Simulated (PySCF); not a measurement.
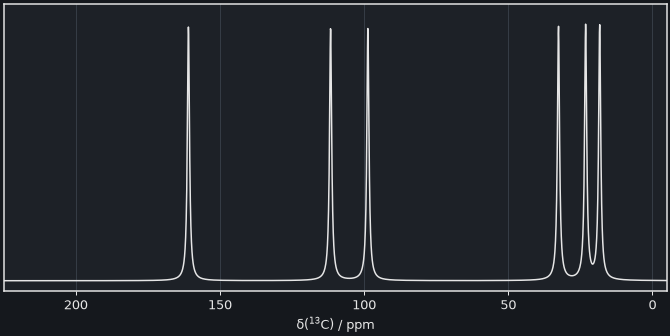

GIAO shifts, PBE0/pcSseg-1, PySCF 2.14.0, at a GFN2-xTB geometry (no frequency check), against TMS for ¹³C computed at the same level. Gas phase, fully decoupled, line heights follow the number of nuclei, widths are arbitrary (no quadrupolar broadening); values of one conformer, averaged over methyl-type rotors and exact or near symmetry; other conformers aren't averaged in.

> Which molecule was computed?
A. C₄H₄N₂O₂S, SMILES COC(=O)c1ncsn1
B. C₄H₇FO₃S, SMILES CC[C@@]1(F)CO[S@@](=O)O1
C. C₇H₈Se, SMILES C=CCc1ccc[se]1
D. C₆H₇F₂O⁺, SMILES [O+]#CC[C@@]1(F)CC[C@H]1F

Option D. Its ¹³C signals: 160.9 (1 C), 111.6 (1 C), 98.7 (1 C), 32.6 (1 C), 23.2 (1 C), 18.3 (1 C) ppm.

Known limits of this run: the tight-binding geometry is rougher than a DFT one and adds to the error.

Cost: 4 timed runs behind this (PBE0/pcSseg-1 NMR shielding; inputs of 13 to 16 atoms) needed 25 to 43 s of wall time each, on one thread of Arm Neoverse V1 or Arm Neoverse V2. The hosts were shared with other jobs.
